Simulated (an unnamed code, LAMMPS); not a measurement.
# Amorphous Hg30S21Se9 (60 atoms): a short ab initio trajectory, part 3 of 3

How do the atoms of amorphous Hg30S21Se9 (60 atoms) move, and what local order do they keep?

unnamed code; Kohn-Sham DFT, LDA, PAW (set soft_2), plane waves.

The cell: 30 Hg, 21 S and 9 Se. The quench rate of 3 K/ps is many orders above laboratory rates. The starting topology of bonds comes from the classical model. The Brillouin zone is sampled at Γ only, in a cell whose shortest periodic width is 12 Å. The levels lack spin–orbit coupling.

So far. Step 3 (Dynamics started at 400 K): Over the second half of 108 fs the temperature averages 727 K, rising from about 650 to 784 K (means over the first and last quarter of that half). The conserved energy stays within 0.46 meV/atom, peak to peak. From first frame to last S has the largest mean square displacement, 0.22 Å² at the end; the farthest move is 0.80 Å. The mean temperature of 727 K lies well off the 400 K of the input: without a thermostat, the energy that the start releases heats the cell.

**5. Single point at the last frame**

The last frame is solved again with fuller output, to read the electronic structure of a thermally displaced geometry.

Contents of input.yaml:

```yaml
crystal:
  lattice:
    - [11.8949, 0.0, 0.0]
    - [0.0, 11.8949, 0.0]
    - [0.0, 0.0, 11.8949]
  atoms:
    - { symbol: Hg, position: [0.5687, 0.70072, 0.56406] }
    - { symbol: Hg, position: [0.75798, 0.45736, 0.41958] }
    - { symbol: Hg, position: [0.08674, 0.42841, 0.55674] }
    - { symbol: Hg, position: [0.9343, 0.7213, 0.39642] }
    - { symbol: Hg, position: [0.98956, 0.69493, 0.90062] }
    - { symbol: Hg, position: [0.34041, 0.27197, 0.74918] }
    - { symbol: Hg, position: [0.30308, 0.62692, 0.77016] }
    - { symbol: Hg, position: [0.11681, 0.37472, 0.97849] }
    - { symbol: Hg, position: [0.78059, 0.93282, 0.32378] }
    - { symbol: Hg, position: [0.64514, 0.19809, 0.91002] }
    - { symbol: Hg, position: [0.7887, 0.83522, 0.69141] }
    - { symbol: Hg, position: [0.22683, 0.59899, 0.20478] }
    - { symbol: Hg, position: [0.66335, 0.35082, 0.65186] }
    - { symbol: Hg, position: [0.40614, 0.46899, 0.50212] }
    - { symbol: Hg, position: [0.35462, 0.08394, 0.03387] }
    - { symbol: Hg, position: [0.98695, 0.30505, 0.73518] }
    - { symbol: Hg, position: [0.83362, 0.90601, 0.95428] }
    - { symbol: Hg, position: [0.2659, 0.7919, 0.51926] }
    - { symbol: Hg, position: [0.9529, 0.23583, 0.22306] }
    - { symbol: Hg, position: [0.1778, 0.06759, 0.55608] }
    - { symbol: Hg, position: [0.11284, 0.92587, 0.18029] }
    - { symbol: Hg, position: [0.47467, 0.46695, 0.02561] }
    - { symbol: Hg, position: [0.24383, 0.2105, 0.27649] }
    - { symbol: Hg, position: [0.91492, 0.11521, 0.50537] }
    - { symbol: Hg, position: [0.69551, 0.15856, 0.14741] }
    - { symbol: Hg, position: [0.51624, 0.76831, 0.92207] }
    - { symbol: Hg, position: [0.49855, 0.95648, 0.73831] }
    - { symbol: Hg, position: [0.8051, 0.49333, 0.06181] }
    - { symbol: Hg, position: [0.58517, 0.73851, 0.22615] }
    - { symbol: Hg, position: [0.10481, 0.02014, 0.89804] }
    - { symbol: S, position: [0.45209, 0.88447, 0.54196] }
    - { symbol: S, position: [0.09188, 0.8496, 0.63667] }
    - { symbol: S, position: [0.03018, 0.2747, 0.43354] }
    - { symbol: S, position: [0.86523, 0.91215, 0.51996] }
    - { symbol: S, position: [0.47277, 0.16956, 0.1661] }
    - { symbol: S, position: [0.25441, 0.91577, 0.0496] }
    - { symbol: S, position: [0.45236, 0.39645, 0.22008] }
    - { symbol: S, position: [0.78022, 0.35773, 0.2459] }
    - { symbol: S, position: [0.16383, 0.15771, 0.74577] }
    - { symbol: S, position: [0.57616, 0.9308, 0.29982] }
    - { symbol: S, position: [0.41982, 0.6508, 0.08771] }
    - { symbol: S, position: [0.30774, 0.42952, 0.28293] }
    - { symbol: S, position: [0.34558, 0.1168, 0.43605] }
    - { symbol: S, position: [0.48128, 0.30284, 0.58689] }
    - { symbol: S, position: [0.70213, 0.98012, 0.81779] }
    - { symbol: S, position: [0.29797, 0.42597, 0.89264] }
    - { symbol: S, position: [0.24301, 0.57222, 0.55905] }
    - { symbol: S, position: [0.8018, 0.22438, 0.69625] }
    - { symbol: S, position: [0.17418, 0.84344, 0.8031] }
    - { symbol: S, position: [0.45322, 0.12709, 0.85354] }
    - { symbol: S, position: [0.58447, 0.58529, 0.41004] }
    - { symbol: Se, position: [0.52756, 0.60797, 0.7646] }
    - { symbol: Se, position: [0.83547, 0.6524, 0.76769] }
    - { symbol: Se, position: [0.90995, 0.00624, 0.17016] }
    - { symbol: Se, position: [0.13176, 0.75937, 0.32187] }
    - { symbol: Se, position: [0.66542, 0.40616, 0.92474] }
    - { symbol: Se, position: [0.71326, 0.73746, 0.05597] }
    - { symbol: Se, position: [0.01626, 0.54864, 0.06411] }
    - { symbol: Se, position: [0.12221, 0.20265, 0.106] }
    - { symbol: Se, position: [0.89354, 0.57052, 0.53892] }
kpoints:
  mp_grid: { grid: [1, 1, 1] }
hamiltonian:
  xc: lda
scf:
  occupations: { method: fermi_dirac, width: 0.025 }
output:
  forces: true
  stress: true
  populations: true
  dos:
    method: { smearing: { sigma: 0.15 } }
    de: 0.1
    projected: { site_lists: { Hg: [Hg], S: [S], Se: [Se] } }
  eigenvalues: true
  write_density: true
  write_potential: true
  volumetric_format: npy
  elf: true
```

The run is started by

```console
$ dft run input.yaml --threads 4 --pin off --max-ram 8192MiB --backend cpu --events-out ev --progress --plain --runs-dir out
```

Log:

```text
[...]
Crystal: 60 atoms, lattice volume = 1682.993 Å³
Basis set: ecut = 420 eV, 32987 PW (Γ)
Bands: 522, of which v1, the nominal top of the filled ones, is band 435 counted from 1 (434 counted from 0)
Symmetry: 1 space group operations
[...]
k-points: 1
[...]
SCF iter   1: F=—  HF=-472373.558639 eV  |F-HF|=—  |Δ(HF+E_count)|=         —  Δρ=7.23e-3  dr2=1.91e0  ethr=1.77e-3  ⟨swp⟩=6.0  Hψ=2030  notcnv=0  defer=15
[...]
SCF iter  16: F=-472373.229157 eV  HF=-472373.229157 eV  |F-HF|=5.17e-8  |Δ(HF+E_count)|=   3.68e-8  Δρ=1.10e-6  dr2=5.92e-8  ethr=1.15e-11  ⟨swp⟩=13.0  Hψ=3966  notcnv=0
SCF 1 converged in 16 iterations: F = -472373.229157 eV  dr2 = 5.92e-8
[...]
SCF converged after 16 iterations
Free energy (F): -472373.229157 eV
[...]
Internal energy: -472373.178059 eV  (E = F + TS)
E sigma→0 (E₀):  -472373.203608 eV
Entropy (-TS):   -0.051098 eV (-0.852 meV/atom)
Fermi energy:    7.554501 eV
[...]
--- Forces (eV/Å), atoms counted from 1 ---
  atom   1  Hg    -0.65087139     0.78506257     1.18880886
  atom   2  Hg     0.08919487     0.24363597    -0.02242512
  atom   3  Hg    -0.18288753     0.64039618     0.62324770
  atom   4  Hg     0.11388940    -0.01993275     0.27378295
  atom   5  Hg     0.41877459     0.37180649     0.26383492
  atom   6  Hg     0.20321281     0.60938994    -0.10848038
  atom   7  Hg     0.06525194    -0.26534656     0.02146739
  atom   8  Hg     0.18467590     0.43902509    -0.24064492
  atom   9  Hg    -0.85321946    -0.09952669    -0.05442950
  atom  10  Hg     0.11561482    -0.83415251     0.05907526
  atom  11  Hg    -0.11931841     0.60831911    -0.01136672
  atom  12  Hg     0.04201455     0.77575791    -0.45463317
  atom  13  Hg    -0.46744262     0.40962950    -0.05890934
  atom  14  Hg     0.33914913     0.15166905    -0.22910609
[...]
atom  59  Se     0.02157720    -0.34696923    -0.94964851
  atom  60  Se    -0.00240964    -0.06217987     0.35969355
  max |Σ_I F_I| component: 6.33e-5 eV/Å
--- Stress (GPa, compression-positive) ---
       -1.645786      -0.480101      -0.153094
       -0.480101      -1.314254       0.274436
       -0.153094       0.274436      -1.072717
  P = ⅓ Tr σ = -1.3443 GPa (-13.443 kbar)
--- Band table (eV) ---
[...]
--- Löwdin populations: 60 sites ---
  site symbol       q [e]
     0     Hg     19.0167
     1     Hg     19.0124
     2     Hg     19.1129
[...]
59     Se     16.6364
  spilling = 0.008016 (of n_electrons = 870.000000)
```

Elapsed: 21 s, on 4 threads of Intel Xeon 6975P-C (Granite Rapids), shared host; peak memory 2.4 GiB; 77 s of CPU time.

Numbers from this run:

| Property | Result |
| --- | --- |
| free energy | -472373.2292 eV |
| free energy per atom | -7872.8872 eV/atom |
| SCF cycles | 16 |
| pressure | -1.344 GPa |
| r.m.s. force component | 0.5639 eV/Å |
| longest force | 2.394 eV/Å |
| Fermi energy | 7.555 eV |
| levels partly filled by over 2 per cent | 2 |
| spilling of the projection | 0.008016 |

Length of the force by element:

| element | coordination | atoms | mean length of the force (eV/Å) | spread | least | most |
| --- | --- | --- | --- | --- | --- | --- |
| Hg | all | 30 | 0.707 | 0.370 | 0.241 | 1.66 |
| S | all | 21 | 1.16 | 0.529 | 0.388 | 2.39 |
| Se | all | 9 | 0.621 | 0.284 | 0.151 | 1.01 |

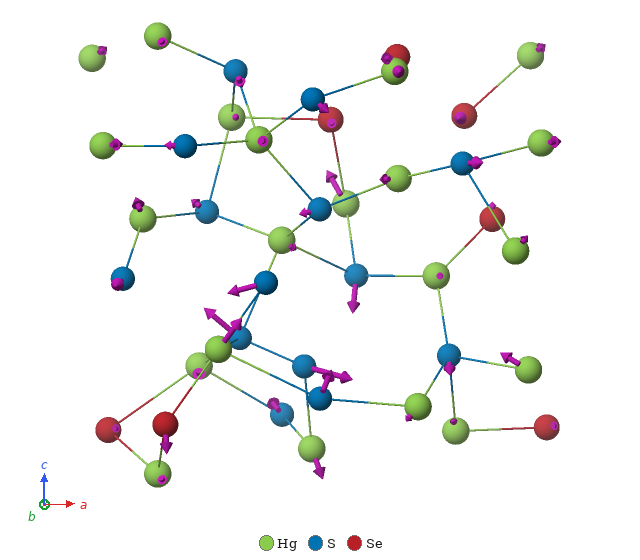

Forces as arrows; the longest in the cell is 2.39 eV/Å. Drawn is a slice 7 Å thick, seen along the normal of the ac plane. Bonds to atoms that aren't drawn are left out.

Density of states as counts of states in windows of 1 eV (from the Fermi level), total and the larger projections:

| from (eV) | to (eV) | total | Hg d | S p | Hg s | Se p | S s |
| --- | --- | --- | --- | --- | --- | --- | --- |
| -18 | -17 | 0.0 | 0.0 | 0.0 | 0.0 | 0.0 | 0.0 |
| -17 | -16 | 2.0 | 0.0 | 0.3 | 0.1 | 0.0 | 1.6 |
| -16 | -15 | 0.0 | 0.0 | 0.0 | 0.0 | 0.0 | 0.0 |
| -15 | -14 | 3.3 | 0.1 | 0.1 | 0.2 | 0.0 | 1.7 |
| -14 | -13 | 25.8 | 1.7 | 0.1 | 2.4 | 0.1 | 11.5 |
| -13 | -12 | 21.9 | 1.6 | 0.2 | 1.2 | 0.1 | 14.1 |
| -12 | -11 | 7.0 | 0.5 | 0.5 | 0.3 | 0.0 | 5.6 |
| -11 | -9 | 0.0 | 0.0 | 0.0 | 0.0 | 0.0 | 0.0 |
| -9 | -8 | 5.5 | 4.0 | 1.1 | 0.2 | 0.1 | 0.0 |
| -8 | -7 | 118.8 | 101.2 | 9.5 | 2.9 | 4.0 | 0.5 |
| -7 | -6 | 171.1 | 160.2 | 4.3 | 2.5 | 1.7 | 1.5 |
| -6 | -5 | 26.7 | 11.2 | 5.7 | 6.6 | 1.9 | 0.8 |
| -5 | -4 | 30.8 | 5.9 | 8.9 | 9.4 | 4.4 | 1.4 |
| -4 | -3 | 23.7 | 2.6 | 11.1 | 3.8 | 4.6 | 0.7 |
| -3 | -2 | 37.5 | 3.4 | 20.6 | 1.6 | 9.7 | 0.3 |
| -2 | -1 | 45.1 | 4.1 | 26.1 | 1.5 | 11.0 | 0.3 |
| -1 | 0 | 20.5 | 1.3 | 11.1 | 1.8 | 4.8 | 0.2 |
| 0 | 1 | 17.6 | 0.5 | 5.5 | 5.5 | 3.2 | 0.3 |
| 1 | 2 | 24.2 | 0.5 | 6.8 | 8.7 | 3.2 | 0.5 |
| 2 | 3 | 20.2 | 0.3 | 5.8 | 6.1 | 1.9 | 0.4 |
| 3 | 4 | 24.9 | 0.1 | 2.2 | 2.0 | 0.9 | 0.1 |
| 4 | 5 | 30.5 | 0.1 | 1.5 | 1.1 | 0.6 | 0.1 |

The stored curve holds about 540 of the 870 electrons; the rest, give or take the few that broadening carries across the Fermi level, lie in deeper levels below its range.

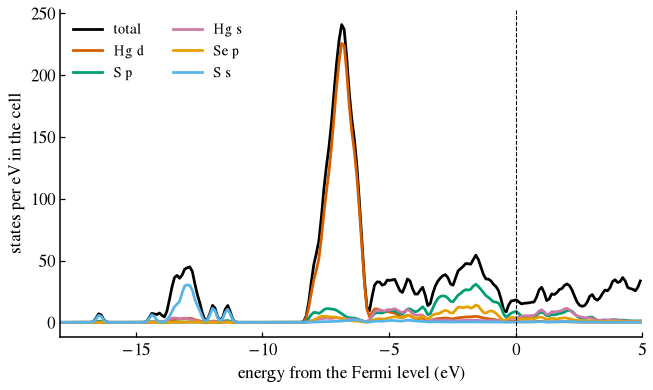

Total and projected density of states, with the broadening of the input.

The levels nearest the highest filled one (over half full), pooled over k-points and spins:

| level less the highest filled one (eV) | occupation |
| --- | --- |
| -0.678 | 2 |
| -0.598 | 2 |
| -0.524 | 2 |
| -0.212 | 2 |
| -0.173 | 2 |
| 0 | 1.59 |
| 0.0686 | 0.404 |
| 0.196 | 0.003 |
| 0.347 | 0 |
| 0.457 | 0 |
| 0.607 | 0 |
| 0.703 | 0 |

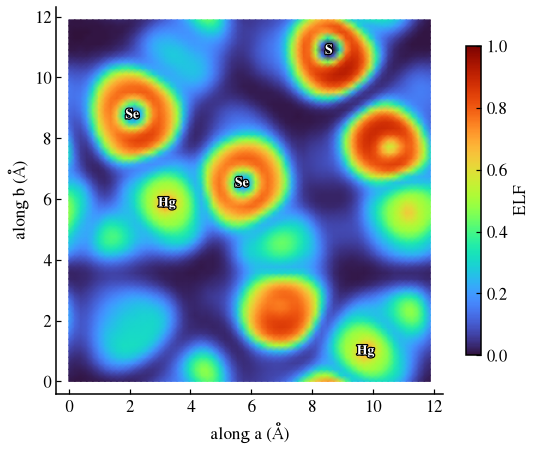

ELF in the ab plane at fractional z = 0.050, with atoms of Hg and S and Se within 0.2 Å of it. It is the smooth field of the valence electrons, not physical close to the nuclei. The map starts off the cell's origin, so that atoms lie inside it.

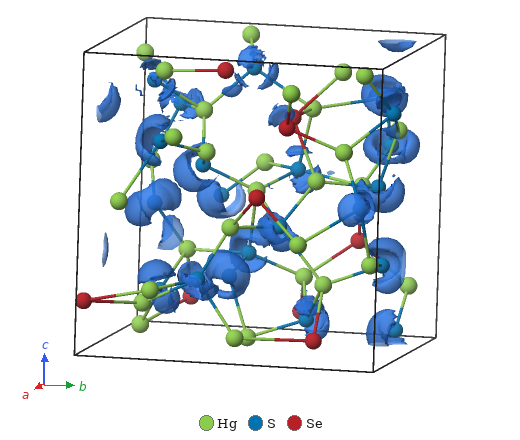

Surface of ELF = 0.85.

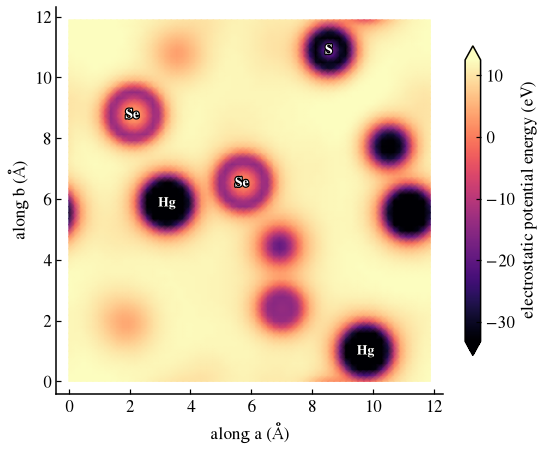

Electrostatic potential energy in the ab plane at fractional z = 0.050, with atoms of Hg and S and Se within 0.2 Å of it. With pseudopotentials it is smooth inside the atoms' cores, unlike the true potential. The map starts off the cell's origin, so that atoms lie inside it.

Within 0.4 eV of the Fermi level the largest share is S p (46 % of the projected weight).

A closer look about S37, which bears the longest force: 9 atoms, nearest first, numbered in the order of the input, with positions taken from that point.

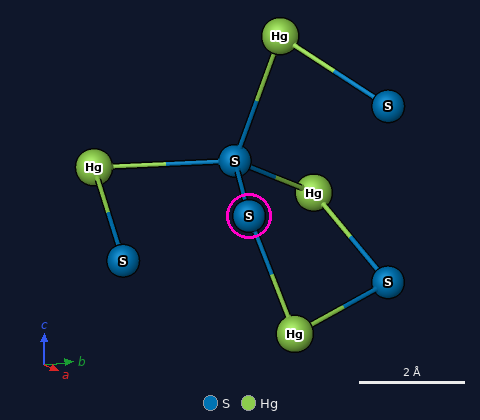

The atoms of the table, within 3.6 Å (arrows a, b, c point along x, y, z); some may hide others; the central atom is ringed.

| atom | x | y | z | distance (Å) | bonds | Fx | Fy | Fz (eV/Å) |
| --- | --- | --- | --- | --- | --- | --- | --- | --- |
| S37 | 0.00 | 0.00 | 0.00 | 0.00 | 2 | 1.93 | -1.34 | -0.45 |
| S42 | -1.72 | 0.39 | 0.75 | 1.92 | 4 | -1.43 | -0.05 | 1.21 |
| Hg22 | 0.27 | 0.84 | -2.31 | 2.47 | 4 | 0.34 | -0.40 | -1.00 |
| S35 | 0.24 | -2.70 | -0.64 | 2.78 | 3 | 0.50 | 1.04 | 1.01 |
| Hg23 | -2.48 | -2.21 | 0.67 | 3.39 | 4 | 0.82 | -0.74 | 1.24 |
| S41 | -0.39 | 3.03 | -1.57 | 3.43 | 4 | -0.38 | 1.18 | 0.49 |
| Hg14 | -0.55 | 0.86 | 3.35 | 3.51 | 4 | 0.34 | 0.15 | -0.23 |
| S51 | 1.57 | 2.25 | 2.26 | 3.55 | 4 | -0.19 | -0.67 | -1.39 |
| Hg12 | -2.68 | 2.41 | -0.18 | 3.61 | 3 | 0.04 | 0.78 | -0.45 |

The column of bonds counts only the pairs Hg-S within 3.15 Å, Hg-Se within 2.98 Å, S-S within 2.37 Å; other neighbours, such as metal atoms beside each other in a compound, aren't counted, and periodic images can show an atom twice.

**6. Outcome**

| Property | Result |
| --- | --- |
| mean temperature, second half | 726.5 K |
| temperature swing, second half | 61.11 K |
| slope of the conserved energy against time, by least squares | -1.031 meV/atom/ps |
| free energy per atom | -7872.8872 eV/atom |
| pressure | -1.344 GPa |
| r.m.s. force component | 0.5639 eV/Å |
| wall time of the 2 DFT runs | 6.6 min |

Over the second half of 108 fs the temperature averages 727 K, rising from about 650 to 784 K (means over the first and last quarter of that half). The conserved energy stays within 0.46 meV/atom, peak to peak. The mean temperature of 727 K lies well off the 400 K of the input: without a thermostat, the energy that the start releases heats the cell. The run spans 0.11 ps, too short for its means to be equilibrium values. Counting bands leaves a spacing of only 0.069 eV (at Γ alone), which the smearing bridges: 2 levels are partly filled by over 2 %, so a gap, if any, is small at this level.

What to keep in mind: The pressure of a single frame lacks the kinetic term, about 0.36 GPa here.

[Logs are printed without paths, hosts, clocks, repeated set-up lines and the standing remarks that a program may print on its own settings, such as how far it seeks lower states.]

[Hosts, paths, dates, database ids (printed as entryN), source tags and the programs' standing remarks are cut or masked in the printed files.]
